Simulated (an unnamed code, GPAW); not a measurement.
## A 7-layer slab of Hf(0001): work function by functional and basis

How far do functional and basis move the work function of a 7-layer slab of Hf(0001)?

Main program and level: GPAW 26.7.0 and the unnamed code; unnamed-code plane waves; slab in vacuum with a dipole correction, relaxation, in the first sound run; inputs show where later runs differ.

### Step 1. Starting point

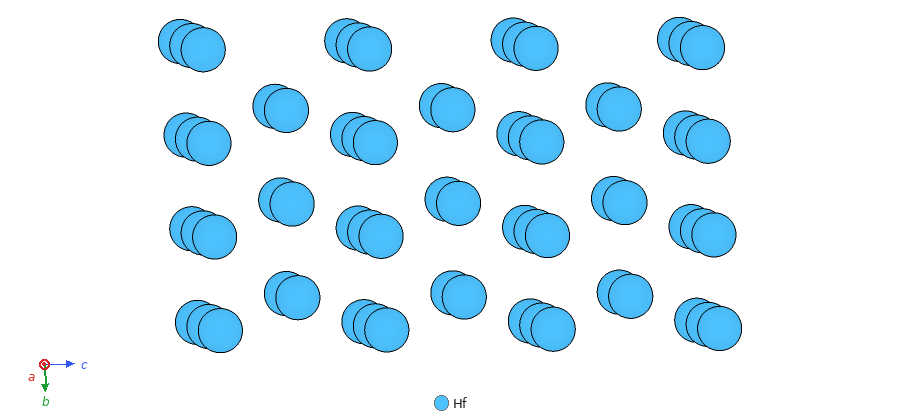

Start, viewed from the side, with the c axis across the page; hafnium blue. 2×3×1 cells are drawn. Some periodic images of atoms are drawn too.

The cell holds 7 atoms: 7 Hf. Cell: a = 3.200 Å, b = 3.200 Å, c = 31.187 Å, α = 90.0°, β = 90.0°, γ = 60.0°. Vacuum lies along c.

### Step 2. Relaxation

The atoms are relaxed first, since the surface dipole, and with it the work function, follows the positions of the outer layers. The lowest 3 atoms are held at bulk positions and keep their forces.

Contents of input.yaml:

```yaml
crystal:
  lattice:
    - [3.2, 0.0, 0.0]
    - [1.6, 2.7712812921, 0.0]
    - [0.0, 0.0, 31.1872]
  atoms:
    - { symbol: Hf, position: [0.0, 0.0, 0.2565154935] }
    - { symbol: Hf, position: [0.6666666667, 0.6666666667, 0.3376769957] }
    - { symbol: Hf, position: [0.0, 0.0, 0.4188384978] }
    - { symbol: Hf, position: [0.6666666667, 0.6666666667, 0.5] }
    - { symbol: Hf, position: [0.0, 0.0, 0.5811615022] }
    - { symbol: Hf, position: [0.6666666667, 0.6666666667, 0.6623230043] }
    - { symbol: Hf, position: [0.0, 0.0, 0.7434845065] }
kpoints:
  mp_grid: { grid: [11, 11, 1] }
hamiltonian:
  xc: pbe
scf:
  occupations: { method: fermi_dirac, width: 0.1 }
efield:
  axis: 3
  dipole_correction: true
  ramp_width: 0.05
relax:
  f_tol: 0.02
  max_steps: 60
  constraints: [{ sites: [0, 1, 2] }]
output:
  write_potential: true
  write_density: true
  volumetric_format: npy
```

The run is started by

```console
$ dft run input.yaml --threads 4 --pin off --max-ram 8192MiB --backend cpu --events-out ev --progress --plain --runs-dir out
```

Numbers of over 12 decimals in the logs are rounded to 6 here.

The log of the run:

```text
Engine: dft, aarch64-unknown-linux-gnu
Pseudopotentials: kind: paw
Pseudopotential: Hf, paw, valence charge 26, recommended cutoff 420 eV (normal), Hf.paw
Functional definition: PBE
  parameter kappa = 0.804
  parameter beta = 0.066725
  exchange = pbe_x(kappa = kappa, mu = beta*pi^2/3)
  correlation = pbe_c(beta = beta)
Crystal: 7 atoms, lattice volume = 276.571 Å³
Basis set: ecut = 420 eV, 5469 PW (Γ), exchange–correlation on 48×48×432 points (8 copies of the dense FFT grid, shifted against one another)
Bands: 110, of which v1, the nominal top of the filled ones, is band 91 counted from 1 (90 counted from 0)
Symmetry: 6 space group operations
k-points: 16 of 121 (time reversal used)
Non-local potential: Hf, projectors of the file, l = 0: 3, l = 1: 2, l = 2: 2, l = 3: 3
PAW form: soft (Blöchl's): semilocal exchange-correlation on the pseudo side does not see the compensation charge
PAW one-centre angular grid: Hf, 590 points (default); XC on 64 Gauss nodes
Initial density: superposition of atomic densities (neutral atoms: chi_scale 0, normalization atom), corrected by the library's trained network
Initial wavefunctions: pseudopotential atomic-orbital guess
Functional: x = pbe(κ = 0.804, μ = 0.219515), c = pbe(β = 0.066725)
SCF iter   1: F=—  HF=-110047.876741 eV  |F-HF|=—  |Δ(HF+E_count)|=         —  Δρ=1.09e-2  dr2=2.21e1  ethr=1.77e-3  p=0.000 e·Å  D=3.42e-13 V/Å  ΔV_dip=-0.00 eV  dr2_dipole=3.26e-7  V_vac-E_F(+/−)=4.62/4.62 eV  ⟨swp⟩=5.2  Hψ=5467  notcnv=0  defer=23
efield: sawtooth ramp at fractional position 0.9750 (placed from the atoms, in the widest stretch of the axis that holds none; the zero of the levels goes with the place), width 0.0500; the density the first Hamiltonian is built on has a dipole p = 0.000 e·Å; the dipole correction subtracts the counter field D = 3.42e-13 V/Å, which shifts the + side's vacuum level by -0.00 eV against the − side's; the planar-averaged density in the ramp window peaks in size at 7.7e-5 e/Å³
preconditioner: auto → LDOS  [metal: Δε(μ)=0.032 eV  Ē_g=17.154 eV  σ=0.100 eV  W_gap=0.08  n_scr=90 (ndim 8)  ℏωp=28.9 eV  f_vac=0.402  D(μ)=9.39/eV (n_scr^D=78)  β→1.0]
SCF iter   2: F=—  HF=-110047.645726 eV  |F-HF|=—  |Δ(HF+E_count)|=   2.31e-1  Δρ=2.63e-3  dr2=1.38e-1  ethr=1.77e-3  p=-0.000 e·Å  D=-1.87e-5 V/Å  ΔV_dip=0.00 eV  dr2_dipole=4.82e-6  V_vac-E_F(+/−)=4.31/4.31 eV  ⟨swp⟩=2.1  Hψ=2210  notcnv=0  defer=34
SCF iter   3: F=—  HF=-110047.640884 eV  |F-HF|=—  |Δ(HF+E_count)|=   4.84e-3  Δρ=1.60e-3  dr2=3.55e-2  ethr=7.59e-5  p=-0.000 e·Å  D=-1.79e-6 V/Å  ΔV_dip=0.00 eV  dr2_dipole=8.15e-9  V_vac-E_F(+/−)=4.37/4.37 eV  ⟨swp⟩=2.0  Hψ=3338  notcnv=0  defer=35
SCF iter   4: F=—  HF=-110047.638223 eV  |F-HF|=—  |Δ(HF+E_count)|=   2.66e-3  Δρ=2.86e-4  dr2=7.22e-4  ethr=1.95e-5  p=-0.000 e·Å  D=-1.42e-6 V/Å  ΔV_dip=0.00 eV  dr2_dipole=6.65e-10  V_vac-E_F(+/−)=4.36/4.36 eV  ⟨swp⟩=2.0  Hψ=3297  notcnv=0  defer=35
SCF iter   5: F=—  HF=-110047.638287 eV  |F-HF|=—  |Δ(HF+E_count)|=   6.36e-5  Δρ=1.19e-4  dr2=4.29e-5  ethr=3.97e-7  p=-0.000 e·Å  D=-9.77e-7 V/Å  ΔV_dip=0.00 eV  dr2_dipole=2.39e-9  V_vac-E_F(+/−)=4.36/4.36 eV  ⟨swp⟩=2.1  Hψ=2805  notcnv=0  defer=33
SCF iter   6: F=-110047.638308 eV  HF=-110047.638304 eV  |F-HF|=3.81e-6  |Δ(HF+E_count)|=   1.74e-5  Δρ=4.86e-5  dr2=8.25e-6  ethr=5.49e-9  p=-0.000 e·Å  D=-4.12e-7 V/Å  ΔV_dip=0.00 eV  dr2_dipole=2.82e-10  V_vac-E_F(+/−)=4.36/4.36 eV  ⟨swp⟩=14.5  Hψ=22005  notcnv=0
SCF 1 converged in 6 iterations: F = -110047.638308 eV  dr2 = 8.25e-6
  greatest PAW one-centre occupation: 0.999 electrons in one spin orbital (limit 2), on the Hf atom at site 6 (counted from 0), in its partial waves of l = 0
relax step   1: F+E_penalty+E_count = -110047.63830818 eV  Δ(F+E_penalty+E_count) = +0.000e0 eV  max|allowed force component| = 7.087e-1 eV/Å  Δτ_max = 0.0000 Å  (6 SCF iters, dr2 threshold 1.00e-5 eV, accepted)
Initial density: handed on by an earlier stage of this run
Initial wavefunctions: those handed on with the density
iter 1 solved again at ethr=1.17e-3 eV; its pass at ethr=3.10e-3 eV (dr2=2.12e0 eV) is discarded
SCF iter   1: F=—  HF=-110047.747632 eV  |F-HF|=—  |Δ(HF+E_count)|=         —  Δρ=7.21e-3  dr2=2.40e0  ethr=1.17e-3  p=-0.000 e·Å  D=-4.11e-7 V/Å  ΔV_dip=0.00 eV  dr2_dipole=8.20e-1  V_vac-E_F(+/−)=4.38/4.38 eV  ⟨swp⟩=1.0  Hψ=5390  notcnv=0  defer=29
efield: sawtooth ramp at fractional position 0.9750 (handed on by an earlier solve), width 0.0500; the density the first Hamiltonian is built on has a dipole p = -0.000 e·Å; the dipole correction subtracts the counter field D = -4.11e-7 V/Å, which shifts the + side's vacuum level by +0.00 eV against the − side's; the planar-averaged density in the ramp window peaks in size at 1.5e-6 e/Å³
preconditioner: auto → LDOS  [metal: Δε(μ)=0.040 eV  Ē_g=17.168 eV  σ=0.100 eV  W_gap=0.10  n_scr=90 (ndim 8)  ℏωp=28.9 eV  f_vac=0.408  D(μ)=7.47/eV (n_scr^D=20)  β→1.0]
SCF iter   2: F=—  HF=-110047.658161 eV  |F-HF|=—  |Δ(HF+E_count)|=   8.95e-2  Δρ=4.85e-3  dr2=3.73e-1  ethr=1.17e-3  p=0.011 e·Å  D=7.28e-3 V/Å  ΔV_dip=-0.23 eV  dr2_dipole=4.05e-2  V_vac-E_F(+/−)=4.13/4.35 eV  ⟨swp⟩=3.2  Hψ=2632  notcnv=0  defer=29
SCF iter   3: F=—  HF=-110047.631171 eV  |F-HF|=—  |Δ(HF+E_count)|=   2.70e-2  Δρ=2.06e-3  dr2=2.75e-2  ethr=2.05e-4  p=0.006 e·Å  D=3.64e-3 V/Å  ΔV_dip=-0.11 eV  dr2_dipole=4.01e-5  V_vac-E_F(+/−)=4.25/4.36 eV  ⟨swp⟩=2.3  Hψ=3543  notcnv=0  defer=31
SCF iter   4: F=—  HF=-110047.625785 eV  |F-HF|=—  |Δ(HF+E_count)|=   5.39e-3  Δρ=5.03e-4  dr2=1.37e-3  ethr=1.51e-5  p=0.006 e·Å  D=4.22e-3 V/Å  ΔV_dip=-0.13 eV  dr2_dipole=5.86e-4  V_vac-E_F(+/−)=4.23/4.36 eV  ⟨swp⟩=2.2  Hψ=3350  notcnv=0  defer=35
SCF iter   5: F=—  HF=-110047.626063 eV  |F-HF|=—  |Δ(HF+E_count)|=   2.78e-4  Δρ=2.50e-4  dr2=3.66e-4  ethr=7.52e-7  p=0.006 e·Å  D=4.22e-3 V/Å  ΔV_dip=-0.13 eV  dr2_dipole=9.22e-5  V_vac-E_F(+/−)=4.23/4.36 eV  ⟨swp⟩=2.9  Hψ=3415  notcnv=0  defer=35
SCF iter   6: F=—  HF=-110047.626062 eV  |F-HF|=—  |Δ(HF+E_count)|=   8.53e-7  Δρ=6.95e-5  dr2=8.63e-5  ethr=2.01e-7  p=0.006 e·Å  D=4.14e-3 V/Å  ΔV_dip=-0.13 eV  dr2_dipole=5.58e-5  V_vac-E_F(+/−)=4.23/4.36 eV  ⟨swp⟩=2.2  Hψ=3174  notcnv=0  defer=35
SCF iter   7: F=-110047.626045 eV  HF=-110047.626070 eV  |F-HF|=2.51e-5  |Δ(HF+E_count)|=   8.54e-6  Δρ=2.78e-5  dr2=1.79e-5  ethr=1.72e-8  p=0.006 e·Å  D=4.07e-3 V/Å  ΔV_dip=-0.13 eV  dr2_dipole=1.13e-5  V_vac-E_F(+/−)=4.23/4.36 eV  ⟨swp⟩=14.1  Hψ=20781  notcnv=0
SCF 2 converged in 7 iterations: F = -110047.626045 eV  dr2 = 1.79e-5
[...]
SCF iter   6: F=—  HF=-110047.690746 eV  |F-HF|=—  |Δ(HF+E_count)|=   4.85e-6  Δρ=4.32e-5  dr2=1.88e-5  ethr=4.17e-8  p=0.001 e·Å  D=6.61e-4 V/Å  ΔV_dip=-0.02 eV  dr2_dipole=1.23e-5  V_vac-E_F(+/−)=4.34/4.36 eV  ⟨swp⟩=3.0  Hψ=3548  notcnv=0  defer=35
SCF iter   7: F=—  HF=-110047.690743 eV  |F-HF|=—  |Δ(HF+E_count)|=   3.44e-6  Δρ=1.39e-5  dr2=1.24e-6  ethr=1.03e-8  p=0.001 e·Å  D=6.42e-4 V/Å  ΔV_dip=-0.02 eV  dr2_dipole=8.73e-7  V_vac-E_F(+/−)=4.34/4.36 eV  ⟨swp⟩=2.5  Hψ=3175  notcnv=0  defer=35
SCF iter   8: F=—  HF=-110047.690743 eV  |F-HF|=—  |Δ(HF+E_count)|=   6.30e-7  Δρ=6.19e-6  dr2=3.64e-7  ethr=6.84e-10  p=0.001 e·Å  D=6.40e-4 V/Å  ΔV_dip=-0.02 eV  dr2_dipole=1.99e-7  V_vac-E_F(+/−)=4.34/4.36 eV  ⟨swp⟩=2.4  Hψ=2909  notcnv=0  defer=35
SCF iter   9: F=-110047.690743 eV  HF=-110047.690743 eV  |F-HF|=9.79e-9  |Δ(HF+E_count)|=   1.14e-7  Δρ=1.93e-6  dr2=2.00e-8  ethr=5.49e-11  p=0.001 e·Å  D=6.42e-4 V/Å  ΔV_dip=-0.02 eV  dr2_dipole=2.81e-9  V_vac-E_F(+/−)=4.34/4.36 eV  ⟨swp⟩=9.3  Hψ=16079  notcnv=0
SCF 3 converged in 9 iterations: F = -110047.690743 eV  dr2 = 2.00e-8
relax step   3: F+E_penalty+E_count = -110047.69074338 eV  Δ(F+E_penalty+E_count) = -5.244e-2 eV  max|allowed force component| = 1.317e-1 eV/Å  Δτ_max = 0.0658 Å  (9 SCF iters, accepted)
[...]
relax step   4: F+E_penalty+E_count = -110047.69112122 eV  Δ(F+E_penalty+E_count) = -3.778e-4 eV  max|allowed force component| = 7.625e-2 eV/Å  Δτ_max = 0.0266 Å  (6 SCF iters, dr2 threshold 1.08e-6 eV, accepted)
[...]
relax step   5: F+E_penalty+E_count = -110047.69213652 eV  Δ(F+E_penalty+E_count) = -1.015e-3 eV  max|allowed force component| = 2.786e-2 eV/Å  Δτ_max = 0.0325 Å  (8 SCF iters, accepted)
SCF iter   1: F=—  HF=-110047.692344 eV  |F-HF|=—  |Δ(HF+E_count)|=         —  Δρ=2.32e-4  dr2=2.44e-3  ethr=1.42e-5  p=0.002 e·Å  D=1.06e-3 V/Å  ΔV_dip=-0.03 eV  dr2_dipole=3.00e-5  V_vac-E_F(+/−)=4.33/4.36 eV  ⟨swp⟩=2.0  Hψ=2264  notcnv=0  defer=35
efield: sawtooth ramp at fractional position 0.9750 (handed on by an earlier solve), width 0.0500; the density the first Hamiltonian is built on has a dipole p = 0.002 e·Å; the dipole correction subtracts the counter field D = 1.06e-3 V/Å, which shifts the + side's vacuum level by -0.03 eV against the − side's; the planar-averaged density in the ramp window peaks in size at 1.5e-6 e/Å³
preconditioner: auto → LDOS  [metal: Δε(μ)=0.028 eV  Ē_g=17.134 eV  σ=0.100 eV  W_gap=0.07  n_scr=90 (ndim 8)  ℏωp=28.9 eV  f_vac=0.404  D(μ)=7.93/eV (n_scr^D=40)  β→1.0]
SCF iter   2: F=—  HF=-110047.692282 eV  |F-HF|=—  |Δ(HF+E_count)|=   6.20e-5  Δρ=1.04e-4  dr2=2.95e-4  ethr=1.34e-6  p=0.001 e·Å  D=8.67e-4 V/Å  ΔV_dip=-0.03 eV  dr2_dipole=4.78e-6  V_vac-E_F(+/−)=4.33/4.36 eV  ⟨swp⟩=1.2  Hψ=2036  notcnv=0  defer=35
SCF iter   3: F=—  HF=-110047.692266 eV  |F-HF|=—  |Δ(HF+E_count)|=   1.53e-5  Δρ=4.18e-5  dr2=1.15e-5  ethr=1.62e-7  p=0.001 e·Å  D=9.63e-4 V/Å  ΔV_dip=-0.03 eV  dr2_dipole=2.34e-7  V_vac-E_F(+/−)=4.33/4.36 eV  ⟨swp⟩=2.0  Hψ=3001  notcnv=0  defer=35
SCF iter   4: F=—  HF=-110047.692225 eV  |F-HF|=—  |Δ(HF+E_count)|=   4.19e-5  Δρ=1.47e-5  dr2=4.02e-6  ethr=6.29e-9  p=0.001 e·Å  D=9.56e-4 V/Å  ΔV_dip=-0.03 eV  dr2_dipole=2.16e-6  V_vac-E_F(+/−)=4.33/4.36 eV  ⟨swp⟩=2.6  Hψ=3206  notcnv=0  defer=35
SCF iter   5: F=—  HF=-110047.692225 eV  |F-HF|=—  |Δ(HF+E_count)|=   6.12e-8  Δρ=5.33e-6  dr2=2.62e-7  ethr=2.21e-9  p=0.001 e·Å  D=9.65e-4 V/Å  ΔV_dip=-0.03 eV  dr2_dipole=7.78e-8  V_vac-E_F(+/−)=4.33/4.36 eV  ⟨swp⟩=2.0  Hψ=2473  notcnv=0  defer=35
SCF iter   6: F=-110047.692225 eV  HF=-110047.692225 eV  |F-HF|=1.01e-7  |Δ(HF+E_count)|=   7.88e-8  Δρ=1.78e-6  dr2=6.69e-8  ethr=5.49e-11  p=0.001 e·Å  D=9.76e-4 V/Å  ΔV_dip=-0.03 eV  dr2_dipole=3.80e-8  V_vac-E_F(+/−)=4.33/4.36 eV  ⟨swp⟩=12.2  Hψ=16226  notcnv=0
SCF 6 converged in 6 iterations: F = -110047.692225 eV  dr2 = 6.69e-8
relax step   6: F+E_penalty+E_count = -110047.69222454 eV  Δ(F+E_penalty+E_count) = -8.802e-5 eV  max|allowed force component| = 5.124e-4 eV/Å  Δτ_max = 0.0061 Å  (6 SCF iters, accepted)
NSCF: frozen V_eff on 16 k-points
the band table was solved once a step of the walk had ended and its energy, with any forces and stress, was formed, with the checks that follow a solve (8317 applications of the Hamiltonian). They found nothing against the state; the energy, forces and stress were not computed again (output.eigenvalues in the input reference)
WARN: The output density's exchange-correlation potential varies sharply where the density is thin. Do not read a vacuum level from v_tot or v_xc, or from such a field of the output density. On a cell that repeats whose density bears no net charge and no dipole along the vacuum's axis use v_es (v_loc + v_h of the components); under efield.dipole_correction with no amplitude use v_es + v_field, which holds any externa [...]
SCF converged after 6 iterations
Free energy (F): -110047.692225 eV
Harris-Foulkes:  -110047.692225 eV  (|F-HF|=1.01e-7)
Internal energy: -110047.425423 eV  (E = F + TS)
E sigma→0 (E₀):  -110047.558824 eV
Entropy (-TS):   -0.266802 eV (-38.115 meV/atom)
Fermi energy:    9.472701 eV
Dipole field:    D = 0.000753 V/Å  (p = 0.001150 e·Å, saw-weighted, corrected)
Work function:   Φ+ = 4.3342 eV   Φ− = 4.3577 eV
Levels:          The Fermi level and band energies are counted from a zero that moves with the ramp; work functions are not
--- Per-component energies (eV) ---
  E_band       = -1646.509509
  E_kinetic    = 2965.816760
  E_local      = -371010.260426  (includes V_loc(G=0)·N_el)
  E_nonlocal   = -8710.809311
  E_hartree    = 183507.046079
  E_xc         = -2098.317256
  E_vxc        = -1859.924008  (∫ρ·V_xc dr)
  E_paw        = -48493.927232  (= ΣΔE_a)
  E_vpaw       = 9954.545987  (= ΣTr[D̂ρ^β])
  E_aug_tail   = -0.000009  (compensation charges beyond the density's cutoff)
  E_efield     = 0.000000  (sawtooth field / dipole correction)
  E_vefield    = -0.000276  (∫n·V_field dr)
  E_ewald      = 133793.025971
  E_smearing   = -0.266802  (= −TS)
  E_closure    = 0.000000  (closes the sum)
  Σ components = -110047.692225   (vs F -110047.692225, Δ=0.00e0)
--- Forces (eV/Å), atoms counted from 1 ---
  atom   1  Hf     0.00000000     0.00000000     0.55894293
  atom   2  Hf     0.00000000    -0.00000000    -0.69762480
  atom   3  Hf    -0.00000000     0.00000000     0.13839556
  atom   4  Hf     0.00000000    -0.00000000    -0.00010812
  atom   5  Hf    -0.00000000     0.00000000     0.00005568
  atom   6  Hf     0.00000000    -0.00000000    -0.00012186
  atom   7  Hf    -0.00000000     0.00000000     0.00051239
  max |Σ_I F_I| component: 5.18e-5 eV/Å
--- Band table (eV; the first three rows and the last of 16) ---
  k-point 0: bands = [... 87 lower, 9.7613, 10.0183, 10.2232, 10.4863, 10.4863, 10.5327, 10.5327, 10.6120, ... 15 higher]
  k-point 1: bands = [... 87 lower, 9.5804, 9.7591, 10.0872, 10.1517, 10.2497, 10.3114, 10.4977, 10.6684, ... 15 higher]
  k-point 2: bands = [... 87 lower, 9.1474, 9.3255, 9.4527, 9.6591, 9.7205, 10.0735, 10.2053, 10.5375, ... 15 higher]
  k-point 15: bands = [... 87 lower, 8.2294, 8.4631, 8.5790, 9.2044, 9.3277, 9.4632, 9.6740, 9.7208, ... 15 higher]
--- Relaxed structure (6 steps of the walk, 5 accepted, 0 SCFs on fresh bases) ---
  F+E_penalty+E_count = -110047.69222454 eV   max|allowed force component| = 5.124e-4 eV/Å
  atoms:
    - { symbol: Hf, position: [0, 0, 0.256515] }
    - { symbol: Hf, position: [0.666667, 0.666667, 0.337677] }
    - { symbol: Hf, position: [0, 0, 0.418838] }
    - { symbol: Hf, position: [0.666667, 0.666667, 0.500462] }
    - { symbol: Hf, position: [-1.3816984350857814e-19, 0, 0.581034] }
    - { symbol: Hf, position: [0.666667, 0.666667, 0.664819] }
    - { symbol: Hf, position: [-2.571954536416695e-18, 0, 0.741108] }
```

Run time: 72 s. Hardware: 4 threads of Arm Neoverse V2, shared host; peak memory 1.1 GiB; 4.6 min of CPU time.

Step by step:

| step | energy less that of the first step (eV) | largest force component (eV/Å) |
| --- | --- | --- |
| 1 | 0.0000 | 0.7087 |
| 2 | 0.0123 | 1.0161 |
| 3 | -0.0524 | 0.1317 |
| 4 | -0.0528 | 0.0763 |
| 5 | -0.0538 | 0.0279 |
| 6 | -0.0539 | 0.0005 |

Relaxation step 2 was tried and not accepted.

The run keeps the 6 symmetry operations that it works with, so distortions that break them were not tested.

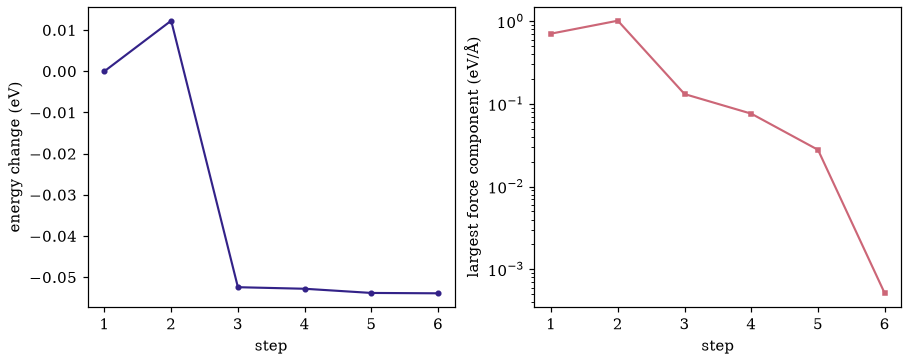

Energy and largest force along the relaxation.

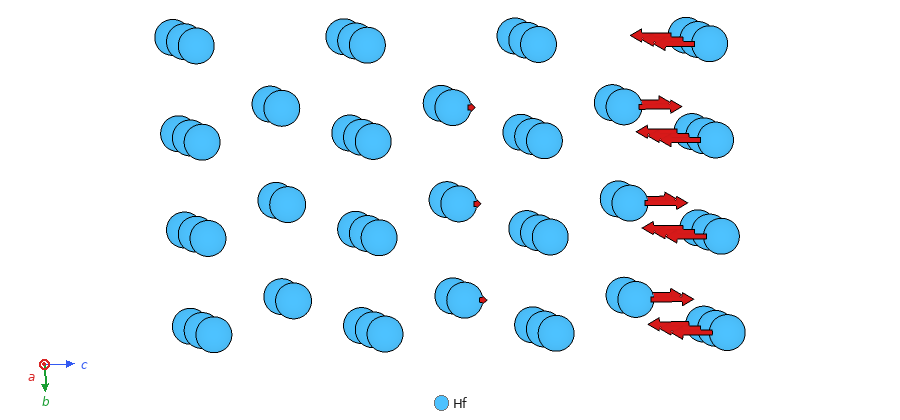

Displacements in the relaxation, exaggerated; the longest in the cell stands for 0.08 Å. 2×3×1 cells are drawn. Some periodic images of atoms are drawn too.

The atoms that moved most (Å):

| atom | dx | dy | dz | length |
| --- | --- | --- | --- | --- |
| Hf6 | 0.000 | 0.000 | 0.078 | 0.078 |
| Hf7 | 0.000 | 0.000 | -0.074 | 0.074 |
| Hf4 | 0.000 | 0.000 | 0.014 | 0.014 |

Numbers from this step:

| Quantity | Value |
| --- | --- |
| free energy | -110047.6922 eV |
| smearing term TS | 0.2668 eV |
| symmetry operations | 6 |
| upper work function | 4.334 eV |
| lower work function | 4.358 eV |
| dipole along the normal | 0.001150 e·Å |
| dipole field | 7.53e-4 V/Å |
| vacuum level above | 13.81 eV |
| vacuum level below | 13.83 eV |

The electrostatic potential energy of an electron (with the applied field's), less the Fermi level, planar mean oscillates, so the rows of the table below give means over windows of 2.6 Å about each position, cut where the curve ends. Its maxima inside the range that stand out by 2 % of the span (Å: eV): 9.2: -0.426, 11.8: -0.677, 14.3: -0.633, 16.9: -0.801, 19.5: -0.281, 21.9: -1.43. Its minima: 7.9: -13.8, 10.5: -13.6, 13.0: -13.5, 15.6: -13.6, 18.2: -13.5, 20.8: -13.5, 23.1: -13.7.

Electrostatic potential energy of an electron (with the applied field's), less the Fermi level, planar mean against z; means over each step:

| z (Å) | electrostatic potential energy of an electron (with the applied field's), less the Fermi level, planar mean (eV) |
| --- | --- |
| 1.30 | 4.36 |
| 3.90 | 4.34 |
| 6.50 | -0.680 |
| 9.10 | -7.44 |
| 11.70 | -7.52 |
| 14.30 | -7.46 |
| 16.90 | -7.65 |
| 19.50 | -7.04 |
| 22.10 | -8.32 |
| 24.70 | -0.128 |
| 27.30 | 4.31 |
| 29.90 | 4.33 |

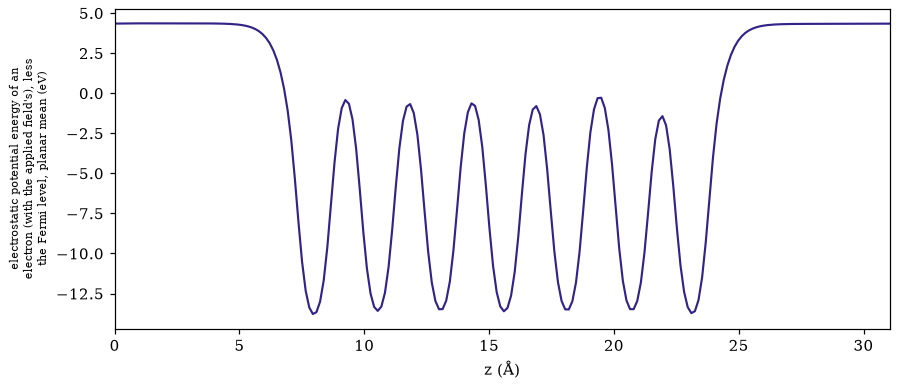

Electrostatic potential energy of an electron (with the applied field's), less the Fermi level, planar mean, plotted against z.

(Part 1 of 4 ends here.)

[Logs are printed without paths, hosts, clocks, repeated set-up lines and the standing remarks that a program may print on its own settings, such as how far it seeks lower states.]

[Hosts, paths, dates, database ids (printed as entryN), source tags and the programs' standing remarks are cut or masked in the printed files.]
